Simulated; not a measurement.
# Band gap in an electric field: 1T-CaCl₂ bilayer, AB

Runs of 1T-CaCl₂ bilayer, AB, by r²SCAN; each point is a run of its own.

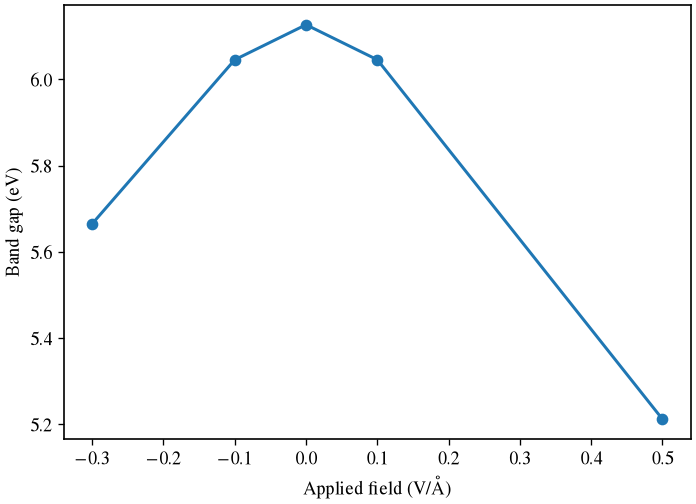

Without a field the gap is 6.13 eV; at 0.5 V/Å it is 5.21 eV.

Unless a measurement is named, the values are calculated.

Measured cost of this study's runs, whether or not they are used above (r2SCAN-D4, CaCl2, 6 atoms, k-mesh 12×12×1, cutoff 500 eV), all on 4 threads of Intel Xeon Platinum 8488C (Sapphire Rapids), shared host:

| run | runs | wall time |
| --- | --- | --- |
| SCF, bands and DOS | 2 | 22 to 24 s each |
| SCF and bands | 3 | 16 to 17 s each |
